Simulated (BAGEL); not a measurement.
# GeH2SClF (SMILES [F][GeH]([SH])[Cl]) at RI-MP2/def2-SVP (density fitting with qzvpp-jkfit)

What is the energy change on altering one bond length of GeH2SClF at RI-MP2/def2-SVP (density fitting with qzvpp-jkfit)? 

The calculation is run with BAGEL 1.2.2.

6 further runs of the same task are left out: 3 that didn't finish, 3 set aside as unsound or not needed.

## (1) Starting point

The species is GeH2SClF (6 atoms), meant as a singlet with charge 0. SMILES: `[F][GeH]([SH])[Cl]`. The shape is that of a PBE0-D4/def2-TZVP optimisation. This is one conformer, not always the lowest.

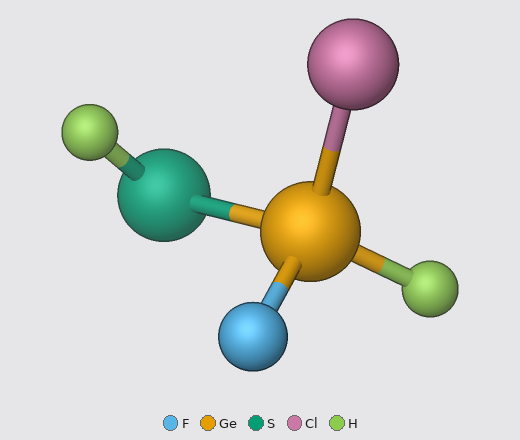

Viewed from a chosen angle; fluorine blue, germanium amber, sulfur teal, chlorine pink, hydrogen green.

## (2) The energy at RI-MP2/def2-SVP (density fitting with qzvpp-jkfit)

Input file job.json:

```json
{ "bagel": [

{
  "title": "molecule",
  "basis": "svp",
  "df_basis": "qzvpp-jkfit",
  "angstrom": true,
  "geometry": [
    { "atom": "F", "xyz": [   -1.778500,   -0.396800,    0.303800 ] },
    { "atom": "Ge", "xyz": [   -0.267800,   -0.038800,   -0.456900 ] },
    { "atom": "S", "xyz": [    0.879200,    1.339200,    0.798800 ] },
    { "atom": "Cl", "xyz": [    0.697800,   -1.933500,   -0.613200 ] },
    { "atom": "H", "xyz": [   -0.558200,    0.551600,   -1.834200 ] },
    { "atom": "H", "xyz": [    1.069500,    0.414300,    1.755600 ] }
  ]
},
{ "title": "hf" },
{ "title": "mp2", "ncore": 20 }

]}
```

On the command line:

```bash
BAGEL_NUM_THREADS=1 BAGEL job.json > job.out
```

The log of the run:

```text
* using 1 threads per process

  ===============================================================
  ===============================================================

  *** Geometry ***

  { "atom" : "F", "xyz" : [     -3.360878,     -0.749843,      0.574099 ] },
  { "atom" : "Ge", "xyz" : [     -0.506069,     -0.073321,     -0.863416 ] },
  { "atom" : "S", "xyz" : [      1.661447,      2.530721,      1.509513 ] },
  { "atom" : "Cl", "xyz" : [      1.318651,     -3.653785,     -1.158780 ] },
  { "atom" : "H", "xyz" : [     -1.054845,      1.042373,     -3.466136 ] },
  { "atom" : "H", "xyz" : [      2.021062,      0.782914,      3.317603 ] },

  Number of auxiliary basis functions:      635

  Since a DF basis is specified, we compute 2- and 3-index integrals:
    o Being stored without compression. Storage requirement is 0.043 GB

  Number of basis functions:       92
  Number of electrons      :       76

    * METHOD: MOLECULE                             0.39

  *** RHF ***

  === Nuclear Repulsion ===
   473.0811174627

      * DIIS with orbital gradients will be used.

  === RHF iteration (svp) ===
      0      -3032.33763306          0.01414062           0.19
      1      -3032.43196021          0.00987065           0.18
      2      -3032.49235514          0.00096966           0.18
      3      -3032.49354589          0.00030885           0.18
      4      -3032.49365915          0.00006707           0.18
      5      -3032.49366736          0.00001698           0.19
      6      -3032.49366792          0.00000436           0.18
      7      -3032.49366795          0.00000106           0.18
      8      -3032.49366796          0.00000047           0.18
      9      -3032.49366796          0.00000018           0.18
     10      -3032.49366796          0.00000005           0.18
     11      -3032.49366796          0.00000002           0.18
     12      -3032.49366796          0.00000001           0.18
    * SCF iteration converged.

    * Permanent dipole moment:
           (   -0.435142,    -0.380354,     0.212567) a.u.

    * METHOD: HF                                   2.73

  *** RHF ***

  === Nuclear Repulsion ===
   473.0811174627

      * DIIS with orbital gradients will be used.

  === RHF iteration (svp) ===
      0      -3032.49366796          0.00000000           0.18
    * SCF iteration converged.

    * Permanent dipole moment:
           (   -0.435141,    -0.380354,     0.212567) a.u.

  === DF-MP2 calculation ===

    * freezing 20 orbitals
    * 3-index integral transformation done
    * assembly done

      MP2 correlation energy:   -0.6736399585      0.08

      MP2 total energy:       -3033.1673079147

    * METHOD: MP2                                  0.45

  ===============================================================
```

Run time: 3.9 s. Hardware: 1 thread of Arm Neoverse V2, shared host; peak memory 0.18 GiB.

## (3) The distorted shape, same level

Input file mp2.json:

```json
{ "bagel": [

{
  "title": "molecule",
  "basis": "svp",
  "df_basis": "qzvpp-jkfit",
  "angstrom": "true",
  "geometry": [
    { "atom": "F", "xyz": [      -3.154913,      -2.050415,      -1.203054 ] },
    { "atom": "Ge", "xyz": [      -1.644213,      -1.692415,      -1.963754 ] },
    { "atom": "S", "xyz": [       0.879200,       1.339200,       0.798800 ] },
    { "atom": "Cl", "xyz": [      -0.678613,      -3.587115,      -2.120054 ] },
    { "atom": "H", "xyz": [      -1.934613,      -1.102015,      -3.341054 ] },
    { "atom": "H", "xyz": [       1.069500,       0.414300,       1.755600 ] }
  ]
},

{ "title": "hf" },

{ "title": "mp2", "ncore": 20 }

]}
```

On the command line:

```bash
BAGEL_NUM_THREADS=1 BAGEL mp2.json > mp2.out
```

The log of the run:

```text
* using 1 threads per process

  ===============================================================
  ===============================================================

  *** Geometry ***

  { "atom" : "F", "xyz" : [     -5.961922,     -3.874723,     -2.273443 ] },
  { "atom" : "Ge", "xyz" : [     -3.107112,     -3.198201,     -3.710957 ] },
  { "atom" : "S", "xyz" : [      1.661447,      2.530721,      1.509513 ] },
  { "atom" : "Cl", "xyz" : [     -1.282393,     -6.778665,     -4.006321 ] },
  { "atom" : "H", "xyz" : [     -3.655889,     -2.082507,     -6.313677 ] },
  { "atom" : "H", "xyz" : [      2.021062,      0.782914,      3.317603 ] },

  Number of auxiliary basis functions:      635

  Since a DF basis is specified, we compute 2- and 3-index integrals:
    o Being stored without compression. Storage requirement is 0.043 GB

  Number of basis functions:       92
  Number of electrons      :       76

    * METHOD: MOLECULE                             0.34

  *** RHF ***

  === Nuclear Repulsion ===
   373.1758073497

      * DIIS with orbital gradients will be used.

  === RHF iteration (svp) ===
      0      -3031.96687471          0.01615171           0.15
      1      -3031.74068629          0.01842243           0.14
      2      -3032.14236835          0.00633391           0.14
      3      -3032.18521692          0.00369307           0.14
      4      -3032.25187602          0.00254977           0.14
      5      -3032.25323140          0.00283835           0.14
      6      -3032.25978400          0.00190744           0.14
      7      -3032.26547734          0.00108792           0.14
      8      -3032.26765792          0.00059618           0.14
      9      -3032.26880357          0.00034653           0.14
     10      -3032.26932140          0.00021757           0.14
     11      -3032.26954835          0.00018088           0.14
     12      -3032.26959360          0.00016658           0.14
     13      -3032.26953278          0.00025940           0.14
     14      -3032.26962213          0.00018054           0.14
     15      -3032.26965734          0.00014415           0.14
     16      -3032.26969687          0.00001676           0.14
     17      -3032.26969755          0.00000554           0.14
     18      -3032.26969774          0.00000196           0.14
     19      -3032.26969779          0.00000082           0.14
     20      -3032.26969780          0.00000037           0.14
     21      -3032.26969780          0.00000020           0.14
     22      -3032.26969780          0.00000010           0.14
     23      -3032.26969780          0.00000008           0.14
     24      -3032.26969780          0.00000005           0.14
     25      -3032.26969780          0.00000001           0.14
     26      -3032.26969780          0.00000001           0.14
    * SCF iteration converged.

    * Permanent dipole moment:
           (    0.230627,     0.561259,     1.023874) a.u.

    * METHOD: HF                                   4.14

  *** RHF ***

  === Nuclear Repulsion ===
   373.1758073497

      * DIIS with orbital gradients will be used.

  === RHF iteration (svp) ===
      0      -3032.26969780          0.00000000           0.14
    * SCF iteration converged.

    * Permanent dipole moment:
           (    0.230626,     0.561257,     1.023872) a.u.

  === DF-MP2 calculation ===

    * freezing 20 orbitals
    * 3-index integral transformation done
    * assembly done

      MP2 correlation energy:   -0.7372135112      0.06

      MP2 total energy:       -3033.0069113080

    * METHOD: MP2                                  0.35

  ===============================================================
```

It took 5.1 s on 1 thread of Arm Neoverse V2, shared host; peak memory 0.18 GiB.

## (4) Results

Level: RI-MP2/def2-SVP (density fitting with qzvpp-jkfit), 20 core orbitals frozen.

| quantity | value |
| --- | --- |
| first shape: total energy | -3033.16731 Eh |
| first shape: correlation energy (20 core orbitals frozen) | -673.6 mEh |
| distorted shape: total energy | -3033.00691 Eh |
| distorted shape: correlation energy (20 core orbitals frozen) | -737.2 mEh |
| energy change with the Ge2–S3 bond stretched from 2.189 to 4.816 Å | 4.365 eV |

In words: One bond (distorted shape) is far stretched, which a spin-restricted single reference describes badly; perturbation theory on it can break down and give far too much correlation. With the Ge2–S3 bond stretched from 2.189 to 4.816 Å the energy rises by 4.36 eV (101 kcal/mol). The first shape isn't relaxed at this level, so the change isn't measured from a minimum. A restricted reference can't describe the breaking bond well at this length.
